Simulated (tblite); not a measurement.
# Molecular dynamics, with input and output: C4H9FSe (part 1 of 2)

C4H9FSe, computed with GFN2-xTB Langevin dynamics, gas phase (tblite 0.8.0).

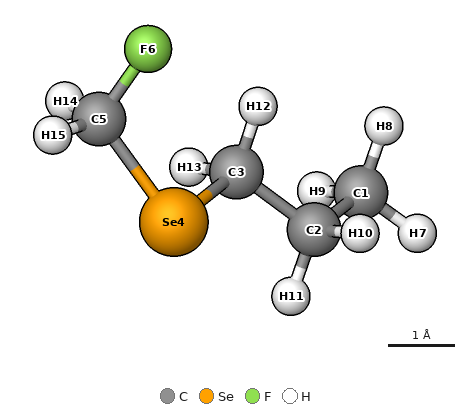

Figure 1. The structure as given in the input (ball-and-stick view, seen at a tilt; atoms are numbered from 1 in the order of the input).

**Input**
```
{"job": {"kind": "md", "xc": "GFN2-xTB", "basis": "xTB", "temperature": 200, "steps": 2000, "every": 50}, "charge": 0, "multiplicity": 1}
C     -2.424310    -0.262270     0.089653
C     -1.293012     0.015469    -0.892842
C      0.059873    -0.119462    -0.215158
Se     1.527824     0.193822    -1.503479
C      2.961355     0.264967    -0.167198
F      2.816833     1.351069     0.635592
H     -3.387205    -0.137593    -0.399261
H     -2.375255     0.423564     0.932922
H     -2.360634    -1.279936     0.469186
H     -1.393782     1.026011    -1.296304
H     -1.351179    -0.684355    -1.731060
H      0.179046     0.621233     0.577678
H      0.198214    -1.122092     0.196845
H      2.919579    -0.627785     0.464752
H      3.918238     0.345347    -0.688894
```

The first line tells a small driver script what to run in tblite; the rest is the geometry in Å.

Launched with:
```bash
OMP_NUM_THREADS=1 python <driver script> task.json out
```

**What the program printed**
```
t/fs     T/K      E/eV
    0.0   159.5   -572.74833
   25.0   110.4   -572.51086
   50.0   136.8   -572.56778
   75.0   147.2   -572.52897
  100.0   156.8   -572.56673
  125.0   137.1   -572.56736
  150.0   144.6   -572.52119
  175.0   125.8   -572.50358
  200.0    89.9   -572.36505
  225.0   186.0   -572.46678
  250.0   183.1   -572.41691
  275.0   173.2   -572.39385
  300.0   218.7   -572.34440
  325.0   217.7   -572.36475
  350.0   211.6   -572.37240
  375.0   192.7   -572.39287
  400.0   235.0   -572.34077
  425.0   282.6   -572.37565
  450.0   214.5   -572.33979
  475.0   211.5   -572.34842
  500.0   253.0   -572.47292
  525.0   136.3   -572.32980
  550.0   246.2   -572.43599
  575.0   192.8   -572.36435
  600.0   266.1   -572.31457
  625.0   226.8   -572.33939
  650.0   278.4   -572.49304
  675.0   238.0   -572.41645
  700.0   259.9   -572.49180
  725.0   244.5   -572.43405
  750.0   299.3   -572.44079
  775.0   201.3   -572.28173
  800.0   294.2   -572.42957
  825.0   222.2   -572.42658
  850.0   196.8   -572.30893
  875.0   203.5   -572.18827
  900.0   268.5   -572.32983
  925.0   233.9   -572.33892
  950.0   241.0   -572.27342
  975.0   251.0   -572.37940
 1000.0   214.9   -572.36937
```

**Trajectory as extended XYZ (Å, eV, eV/Å), 31 of the 41 frames kept, from step=0 to step=40**
```
15
Properties=species:S:1:pos:R:3:forces:R:3 step=0 time_fs=0.0 energy=-572.74833 temperature=159.5
C    -2.4243   -0.2623    0.0897   -0.0012   0.0029   0.0006
C    -1.2930    0.0155   -0.8928    0.0007   0.0000   0.0011
C     0.0599   -0.1195   -0.2152    0.0011  -0.0010   0.0031
Se    1.5278    0.1938   -1.5035   -0.0013   0.0086  -0.0034
C     2.9614    0.2650   -0.1672   -0.0053   0.0013  -0.0004
F     2.8168    1.3511    0.6356    0.0004  -0.0065   0.0042
H    -3.3872   -0.1376   -0.3993    0.0010  -0.0035   0.0016
H    -2.3753    0.4236    0.9329    0.0001  -0.0035  -0.0053
H    -2.3606   -1.2799    0.4692    0.0014   0.0044   0.0055
H    -1.3938    1.0260   -1.2963    0.0002   0.0004  -0.0037
H    -1.3512   -0.6844   -1.7311   -0.0018  -0.0032   0.0010
H     0.1790    0.6212    0.5777    0.0004   0.0007  -0.0051
H     0.1982   -1.1221    0.1968    0.0003   0.0024  -0.0010
H     2.9196   -0.6278    0.4648    0.0031  -0.0024   0.0004
H     3.9182    0.3453   -0.6889    0.0007  -0.0005   0.0014
15
Properties=species:S:1:pos:R:3:forces:R:3 step=1 time_fs=25.0 energy=-572.51086 temperature=110.4
C    -2.4500   -0.3540    0.0692   -1.2323   0.8265  -1.6761
C    -1.3288   -0.0019   -0.9491   -0.2266  -1.2287   0.3258
C     0.0100    0.0066   -0.2300   -0.0558   0.4412  -0.2815
Se    1.5264    0.1940   -1.4651   -0.2044  -0.0059  -0.6361
C     2.9605    0.2336   -0.1876   -0.2830   0.4128   1.0602
F     2.9050    1.3704    0.5890   -0.0639  -0.1866  -0.1613
H    -3.4716   -0.1401   -0.4160    1.4213  -0.0953   0.7096
H    -2.2952    0.3124    0.8907   -0.3132   0.2065   0.6418
H    -2.5312   -1.3784    0.4069    0.5779  -0.1004  -0.0853
H    -1.5247    0.9654   -1.4131   -0.0342  -0.1697  -0.0136
H    -1.2690   -0.8064   -1.7070   -0.1922   0.5146   0.0077
H     0.1031    0.8219    0.4749   -0.0894   0.2663   0.2320
H     0.1663   -0.9234    0.2686    0.0688  -0.7421   0.4966
H     2.9735   -0.6040    0.5160   -0.2288  -0.1569  -0.0729
H     3.8748    0.2728   -0.7310    0.8557   0.0178  -0.5469
15
Properties=species:S:1:pos:R:3:forces:R:3 step=3 time_fs=75.0 energy=-572.52897 temperature=147.2
C    -2.5620   -0.3879   -0.0331    0.8358   0.6254   0.8871
C    -1.3802   -0.0911   -0.9528    0.4379  -0.6086   0.5087
C    -0.0849    0.2031   -0.2062   -0.1932   0.0846   0.2177
Se    1.4304    0.2503   -1.4475    0.3525   0.3096  -0.2574
C     2.8951    0.1705   -0.1225    0.9109   0.3039  -1.2070
F     3.1064    1.3243    0.5517   -0.2493   0.0543   0.0410
H    -3.4462   -0.4569   -0.6194   -0.7878   0.4288  -0.2228
H    -2.5769    0.3780    0.7646   -0.5238  -0.2069  -0.5431
H    -2.4909   -1.3402    0.4864    0.4502  -0.1339  -0.0987
H    -1.5129    0.7400   -1.6177   -0.6336   0.5263  -0.2593
H    -1.2584   -0.9642   -1.5678    0.3050  -0.5183  -0.4746
H    -0.1679    1.1651    0.3110    0.1376  -0.0674  -0.0407
H     0.1886   -0.5662    0.5041   -0.1706  -0.2791   0.3211
H     2.6206   -0.6035    0.5622    0.0635  -0.5152   0.6172
H     3.8530   -0.0409   -0.6900   -0.9350  -0.0034   0.5107
15
Properties=species:S:1:pos:R:3:forces:R:3 step=4 time_fs=100.0 energy=-572.56673 temperature=156.8
C    -2.5481   -0.2922   -0.0459    0.4728  -0.7924   0.1406
C    -1.3617   -0.0981   -0.9882   -0.0236   0.2382   0.1664
C    -0.1292    0.2514   -0.1730    0.1488  -0.5787  -0.2732
Se    1.3576    0.3004   -1.4567    0.8738   0.0654   0.5125
C     2.8249    0.1016   -0.0778    0.3814  -0.4584  -1.1965
F     3.1516    1.2603    0.5061   -0.3120   0.3853   0.4561
H    -3.4276   -0.5882   -0.5971   -0.2993   0.2739  -0.0854
H    -2.6934    0.6021    0.5426   -0.3001   0.1738  -0.0580
H    -2.3494   -1.1173    0.6653    0.0686   0.3636  -0.3299
H    -1.5314    0.7342   -1.6936   -0.2046  -0.3866   0.1217
H    -1.1269   -1.0128   -1.5599   -0.3319   0.2873   0.1435
H    -0.1834    1.1928    0.3474   -0.1427   0.4305   0.0708
H     0.0649   -0.5375    0.5551    0.1522  -0.0725   0.0200
H     2.4309   -0.6310    0.6388    0.3264   0.2505   0.0542
H     3.7661   -0.2173   -0.5978   -0.8098  -0.1800   0.2573
15
Properties=species:S:1:pos:R:3:forces:R:3 step=5 time_fs=125.0 energy=-572.56736 temperature=137.1
C    -2.6170   -0.2196    0.0307   -0.6627  -0.7340  -0.8682
C    -1.4492   -0.0939   -0.9392    0.2716  -0.7998  -0.2517
C    -0.1588    0.2658   -0.2198   -0.4635  -0.0469   0.7364
Se    1.3376    0.3317   -1.4498    0.1619  -0.0251  -0.5210
C     2.7499    0.0315   -0.1466   -0.8948  -0.2809   0.9305
F     3.1360    1.1805    0.4644   -0.0567  -0.0177   0.1002
H    -3.4955   -0.6760   -0.4954    0.6672   0.5250   0.3863
H    -2.9079    0.7349    0.4326   -0.0564   0.2740   0.1264
H    -2.3648   -0.8948    0.8338    0.1003  -0.0914   0.2955
H    -1.6467    0.6641   -1.6857   -0.2043   0.0639  -0.3276
H    -1.2739   -1.0892   -1.4532   -0.2642   1.0230   0.3843
H    -0.1970    1.2356    0.3019   -0.1933  -0.2125  -0.1626
H     0.0051   -0.5203    0.5284    0.3506   0.1127  -0.0378
H     2.2982   -0.6566    0.6424    0.8029   0.6000  -0.7535
H     3.5979   -0.3579   -0.6803    0.4414  -0.3904  -0.0371
15
Properties=species:S:1:pos:R:3:forces:R:3 step=7 time_fs=175.0 energy=-572.50358 temperature=125.8
C    -2.7492   -0.2202    0.0713    0.5630  -0.5963   0.9673
C    -1.5936   -0.1209   -0.9169    0.2662   1.2646   0.0372
C    -0.2304    0.1842   -0.2609   -0.7961  -0.4039   0.5979
Se    1.3001    0.3978   -1.4729   -0.0044  -0.0657   0.0922
C     2.7277   -0.0621   -0.1862    0.9400   1.1802  -0.9483
F     3.2798    1.0372    0.4342   -0.2497  -0.0770  -0.3536
H    -3.6993   -0.2404   -0.4168   -0.4272  -0.2053  -0.5303
H    -2.8037    0.6129    0.7637    0.3100   0.2236   0.0332
H    -2.6529   -1.1401    0.6884   -0.0448   0.5067  -0.3943
H    -1.8244    0.6500   -1.6616    0.0762   0.2401   0.1919
H    -1.5296   -1.0124   -1.4828    0.1797  -1.1554  -0.4321
H    -0.2988    1.0521    0.3885   -0.0561   0.4444  -0.1494
H     0.0334   -0.6332    0.4123    0.0495  -0.2941  -0.0931
H     2.4114   -0.6698    0.6112   -0.6799  -1.0674   0.7572
H     3.5292   -0.5119   -0.7938   -0.1264   0.0055   0.2241
15
Properties=species:S:1:pos:R:3:forces:R:3 step=8 time_fs=200.0 energy=-572.36505 temperature=89.9
C    -2.7048   -0.1836    0.0096   -1.1119  -1.5945  -0.8307
C    -1.5886   -0.1321   -0.9990    0.0994   1.1845  -0.8458
C    -0.2801    0.0776   -0.2868    0.1150   0.8738   0.9248
Se    1.2895    0.4104   -1.4644   -0.1292  -0.0867  -0.1726
C     2.7414   -0.0434   -0.2159    0.7804   0.0861  -1.5301
F     3.2885    0.9831    0.4423    0.3788   0.8108  -0.0381
H    -3.6841   -0.1834   -0.4742    0.0540  -0.0427  -0.3284
H    -2.7389    0.6361    0.6528    0.3768   1.2051   1.1158
H    -2.6873   -1.1262    0.5652    0.2634   0.2439   0.1576
H    -1.7550    0.6849   -1.7400    0.0697  -0.1173   0.5885
H    -1.5552   -1.0035   -1.6117    0.0134  -0.9725  -0.2333
H    -0.3719    0.9683    0.3596    0.0724   0.1087  -0.3321
H    -0.1093   -0.7107    0.4371    0.4028  -0.6067  -0.2382
H     2.2860   -0.6190    0.5084   -1.0122  -1.6299   1.5959
H     3.5350   -0.6243   -0.7441   -0.3726   0.5374   0.1668
15
Properties=species:S:1:pos:R:3:forces:R:3 step=9 time_fs=225.0 energy=-572.46678 temperature=186.0
C    -2.7021   -0.1886   -0.1399   -1.3853   1.5934  -1.0489
C    -1.5346   -0.1105   -1.0964    0.6839  -0.0447  -0.7360
C    -0.2238   -0.0321   -0.2934   -0.5609   0.4430   0.8487
Se    1.2760    0.4273   -1.4548    0.2246  -0.0451   0.1492
C     2.7505   -0.0505   -0.2354    0.8943  -1.1000  -1.0446
F     3.2598    0.9952    0.4159    0.0992   0.6654   0.3837
H    -3.6968   -0.1901   -0.6493    0.8092  -0.1633   0.0061
H    -2.7475    0.7122    0.4826    0.2635  -0.1773   0.0175
H    -2.6716   -1.0338    0.4718    0.2362  -1.2467   0.8927
H    -1.6191    0.7480   -1.8094    0.0346  -0.2638   0.7944
H    -1.4536   -0.9817   -1.7769   -0.2520   0.1149   0.4856
H    -0.3149    0.6893    0.5554    0.0767   0.0447  -0.7736
H     0.0216   -0.9611    0.2244   -0.0860  -0.3427  -0.3719
H     2.4973   -0.8212    0.5028   -0.3522   0.1079  -0.1117
H     3.5773   -0.4672   -0.8955   -0.6859   0.4142   0.5090
15
Properties=species:S:1:pos:R:3:forces:R:3 step=11 time_fs=275.0 energy=-572.39385 temperature=173.2
C    -2.8073   -0.3090   -0.4438   -0.4262   0.1519  -0.3704
C    -1.4956   -0.0537   -1.1385    1.4182  -1.8056   0.0831
C    -0.2297   -0.1571   -0.2830   -0.1426  -0.4623  -0.0190
Se    1.2682    0.4243   -1.4363    0.2777  -0.1249  -0.1719
C     2.8284   -0.0083   -0.3399   -0.3181  -0.7048   1.2077
F     3.1997    1.0169    0.4929   -0.4746  -0.3897   0.0509
H    -3.4798   -0.4244   -1.3073   -0.4342   0.2318   0.8035
H    -3.0505    0.5398    0.1986   -0.2581  -0.0860  -0.2738
H    -2.8829   -1.1999    0.1779    0.3927  -0.0708  -0.2277
H    -1.4548    0.9108   -1.5561   -0.3763   1.3550  -0.6288
H    -1.3544   -0.7685   -1.9773   -0.2039   0.2075   0.3162
H    -0.2727    0.5582    0.5172   -0.0137   0.2028   0.6103
H    -0.0574   -1.1782    0.1058    0.0259   0.4419  -0.1967
H     2.6085   -0.9586    0.2580    0.1248   1.2251  -0.3557
H     3.7034   -0.1906   -0.9273    0.4086  -0.1718  -0.8277
15
Properties=species:S:1:pos:R:3:forces:R:3 step=12 time_fs=300.0 energy=-572.34440 temperature=218.7
C    -2.7616   -0.3828   -0.4675    0.7619   0.4969  -1.8655
C    -1.5027    0.0612   -1.2540    0.8233  -0.4394   1.9091
C    -0.2691   -0.1300   -0.3307    0.3881  -1.7750  -1.6780
Se    1.3189    0.4341   -1.4144   -0.1263  -0.0512  -0.2526
C     2.8771   -0.0651   -0.3512    0.4404   0.6914  -0.2421
F     3.2021    0.9434    0.5124   -0.2711  -0.3177   0.3618
H    -3.5912   -0.4030   -1.1717   -0.2840   0.6028   0.4090
H    -2.8321    0.2359    0.3910   -0.6760   0.6374   0.4346
H    -2.6756   -1.3791   -0.1414    0.4346  -1.2875   0.4401
H    -1.4989    1.1130   -1.5207   -0.4410   0.0508  -0.2459
H    -1.2779   -0.5660   -2.0911   -0.3974  -0.2023  -0.7813
H    -0.2705    0.4821    0.5141   -0.1581   0.6715   1.4130
H    -0.0994   -1.2319   -0.1111   -0.2728   1.2346   0.0515
H     2.7781   -1.0148    0.1598   -0.2002  -0.0677   0.3401
H     3.7271   -0.0888   -1.0372   -0.0214  -0.2446  -0.2938
15
Properties=species:S:1:pos:R:3:forces:R:3 step=13 time_fs=325.0 energy=-572.36475 temperature=217.7
C    -2.7106   -0.3918   -0.4558    1.9288  -0.1241  -0.0005
C    -1.4949    0.1685   -1.2504    0.4647   0.1965   1.3813
C    -0.2195   -0.1185   -0.4542   -0.1777  -0.4338   0.6942
Se    1.3710    0.4553   -1.3821    0.4649   0.8068  -1.5044
C     2.8824   -0.1507   -0.3264    0.3696  -0.2592  -0.5716
F     3.2264    0.8061    0.5443    0.5012   0.5417   0.3915
H    -3.5788   -0.3087   -1.0537   -0.9450   0.4564  -0.1434
H    -2.7217    0.1196    0.5146   -0.5186  -0.2365  -0.4058
H    -2.5462   -1.4721   -0.3009   -0.0075   0.4524   0.1224
H    -1.4858    1.2737   -1.3522   -0.6003  -0.6529  -0.3604
H    -1.3739   -0.3600   -2.1708   -0.2706   0.0724  -0.8791
H    -0.2586    0.4037    0.5107    0.0499  -0.3287  -0.0032
H    -0.0534   -1.1950   -0.3523   -0.3097  -0.0287   0.4403
H     2.5744   -0.9905    0.2566   -0.2501  -0.9218   0.4236
H     3.7576   -0.4278   -0.9771   -0.6994   0.4596   0.4152
15
Properties=species:S:1:pos:R:3:forces:R:3 step=15 time_fs=375.0 energy=-572.39287 temperature=192.7
C    -2.7206   -0.3160   -0.2970   -0.5132   1.3447  -0.7608
C    -1.4829    0.2202   -0.9674    1.8737  -0.3842  -0.5219
C    -0.0769   -0.2024   -0.3526   -2.0203   0.6176   0.2693
Se    1.4088    0.4683   -1.4066    0.5267   0.2069   0.1532
C     2.9027   -0.2443   -0.2916   -0.5383  -0.6832   0.6339
F     3.3891    0.5757    0.6891   -0.1473   0.0359  -0.7122
H    -3.5764    0.2746   -0.7208    0.5124  -0.9432   0.1715
H    -2.7293   -0.0907    0.7372    0.1613   0.0643   1.1120
H    -2.8136   -1.3611   -0.4466   -0.3402  -0.7951  -0.1665
H    -1.5024    1.2867   -0.9570   -0.0730   0.9141   0.0150
H    -1.4696   -0.0838   -2.0328   -0.0212   0.0358   0.3936
H    -0.0003    0.1843    0.6875    0.0291  -0.3491  -0.5847
H    -0.0584   -1.2714   -0.4081    0.2819  -0.7023   0.3317
H     2.5541   -1.1458    0.2585   -0.1344   0.2998  -0.3698
H     3.6729   -0.5556   -0.9912    0.4025   0.3381   0.0359
15
Properties=species:S:1:pos:R:3:forces:R:3 step=16 time_fs=400.0 energy=-572.34077 temperature=235.0
C    -2.6631   -0.3396   -0.2584    0.2909   2.1370   1.4293
C    -1.4519    0.3146   -0.9240    0.9782  -1.1952  -0.3683
C    -0.1306   -0.2240   -0.2573   -1.0234   0.2911  -2.3240
Se    1.4165    0.4743   -1.3746    0.1779  -0.7272   1.1118
C     2.9174   -0.3441   -0.2437   -1.0741  -0.3719   0.2852
F     3.3554    0.4883    0.7436   -0.2805  -0.3414  -0.4497
H    -3.5951    0.2222   -0.4226    0.3057  -0.5939  -0.6373
H    -2.5567   -0.2320    0.8471    0.2117  -0.2787  -0.5478
H    -2.6657   -1.3586   -0.4959   -0.5328  -1.2103  -0.3888
H    -1.4599    1.3752   -0.8810   -0.1069   1.0214   0.5074
H    -1.3969    0.1192   -2.0170   -0.2152  -0.3625   0.5002
H    -0.0649    0.1560    0.7111    0.3505   0.6209   1.4959
H    -0.1424   -1.3124   -0.2430    0.2327  -0.0055  -0.1807
H     2.4840   -1.2840    0.2298    0.5305   1.0259  -0.4622
H     3.7323   -0.5585   -0.9280    0.1548  -0.0097   0.0290
15
Properties=species:S:1:pos:R:3:forces:R:3 step=17 time_fs=425.0 energy=-572.37565 temperature=282.6
C    -2.5997   -0.3436   -0.1678    0.3333   0.2840   0.7840
C    -1.4326    0.3883   -0.8319   -0.2470   0.3699  -1.4102
C    -0.1318   -0.0856   -0.2918    0.0773  -1.4595   0.7318
Se    1.4438    0.4634   -1.3267   -0.8916   0.6657  -0.4000
C     2.7852   -0.3772   -0.2736   -0.1471  -0.7893  -0.0195
F     3.2381    0.3854    0.7380   -0.0015   0.0375   0.4008
H    -3.5048    0.0883   -0.5454   -0.5916  -0.4170  -0.6287
H    -2.6892   -0.0988    0.9212    0.6213  -0.3950  -0.6720
H    -2.4958   -1.4433   -0.2978   -0.3782   0.9214   0.0206
H    -1.5136    1.4810   -0.7598   -0.1132  -0.1645   0.4195
H    -1.3680    0.2321   -1.9295   -0.6163  -0.3057   0.2903
H    -0.1182    0.2363    0.7340    0.7427   0.2772   0.6067
H    -0.1426   -1.2148   -0.2617    0.2099   0.8128  -0.1984
H     2.3606   -1.3362    0.1009    0.4407   0.4509   0.0712
H     3.5918   -0.5317   -0.9787    0.5614  -0.2885   0.0039
15
Properties=species:S:1:pos:R:3:forces:R:3 step=19 time_fs=475.0 energy=-572.34842 temperature=211.5
C    -2.6260   -0.1180   -0.0275   -0.1144   0.2565  -0.4550
C    -1.4619    0.4605   -0.8344    1.2034  -1.1021   0.3606
C    -0.0872   -0.0034   -0.2244   -0.5180   1.8191   1.3963
Se    1.4483    0.5368   -1.3577   -0.4029   0.1073  -0.0308
C     2.7252   -0.4474   -0.3020    1.8967   1.8272   0.3274
F     3.0535    0.2145    0.8916   -0.5953  -0.4183  -0.5536
H    -3.6111   -0.0215   -0.5225    0.6145   0.4546   0.3034
H    -2.6320    0.2654    0.9861   -0.2164   0.3776  -0.0536
H    -2.4804   -1.1690    0.0696    0.2097  -0.9336   0.0278
H    -1.5007    1.5194   -0.9935   -0.0372   0.6759   0.4643
H    -1.4148    0.0506   -1.8367   -0.4233  -0.3469  -0.3508
H     0.1445    0.4486    0.8303   -0.5835  -0.5228  -1.6441
H    -0.0659   -1.0705   -0.1063   -0.0165  -0.5358  -0.1482
H     2.2829   -1.3714   -0.0557   -0.1325  -1.2151   0.3332
H     3.7228   -0.4598   -0.8143   -0.8844  -0.4437   0.0231
15
Properties=species:S:1:pos:R:3:forces:R:3 step=20 time_fs=500.0 energy=-572.47292 temperature=253.0
C    -2.6390    0.1107   -0.0164   -0.0181  -1.0083   0.9910
C    -1.4672    0.4387   -0.8938    1.1649   0.6867   0.1150
C    -0.1168    0.0069   -0.2539   -0.5809   0.5134  -0.1462
Se    1.4251    0.5520   -1.3606    0.1104  -0.3545   0.2304
C     2.7648   -0.4765   -0.2840    0.2508   1.3838  -0.5546
F     2.9843    0.1590    0.8859   -0.0893   0.1965   0.5243
H    -3.5615    0.3447   -0.5278   -0.1917   0.7466   0.2777
H    -2.4655    0.6157    0.9795   -0.7333  -0.5369  -1.1174
H    -2.7502   -0.9766    0.1409    0.4252   0.2778   0.2442
H    -1.4749    1.5440   -0.9502    0.3076  -0.3092  -0.2984
H    -1.5491    0.0479   -1.9173    0.0017  -0.0759   0.3420
H     0.0363    0.4369    0.7388   -0.1684   0.3687  -0.0792
H    -0.0198   -1.0537   -0.1015   -0.2192  -0.6442  -0.3098
H     2.3993   -1.4537   -0.0464   -0.0646  -0.6983  -0.1757
H     3.7088   -0.3786   -0.8388   -0.1952  -0.5462  -0.0434
```

The tblite run behind this (15 atoms in its input) took 8.2 s of wall time on one thread of Intel Xeon 6975P-C, with a peak memory of 0.18 GiB. The host was shared with other jobs, which can slow a run.
